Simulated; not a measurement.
# Density of states of amorphous InGaZnO₄ at 5.90 g/cm³ by PBEsol, PBE, r²SCAN and HSE06

Amorphous InGaZnO₄ at 5.90 g/cm³. The cell has 84 atoms. It was melted and quenched with a machine-learned potential, then relaxed with PBE. The same atoms were then run with PBEsol, PBE, r²SCAN and HSE06, each at the Γ point alone. Each curve has its zero at its own highest filled level.

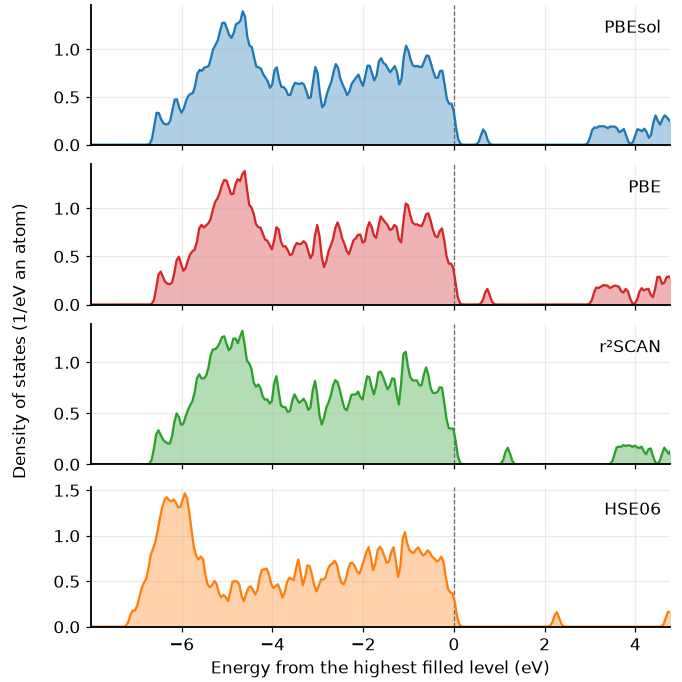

```
functional  gap (eV)
    PBEsol      0.65
       PBE      0.73
    r²SCAN      1.18
     HSE06      2.26
```

The lone PBEsol peak at 0.7 eV is a single level: the Γ point catches only the bottom of that band here and with the other functionals, and more k-points would fill the empty stretch above it. From PBEsol to HSE06 the gap grows by 1.61 eV, from 0.65 to 2.26 eV. Spin–orbit coupling is left out.

Values given without a source come from calculations.

Wall times of the underlying runs (SCF and DOS, ZnInGaO4, 84 atoms, k-mesh 1×1×1), all on 4 threads of Arm Neoverse V2, shared host:

| level | cutoff | wall time |
| --- | --- | --- |
| PBE | 420 eV | 24 s |
| HSE06 | 420 eV | 7.3 min |
| r2SCAN | 500 eV | 54 s |
| PBEsol | 420 eV | 24 s |
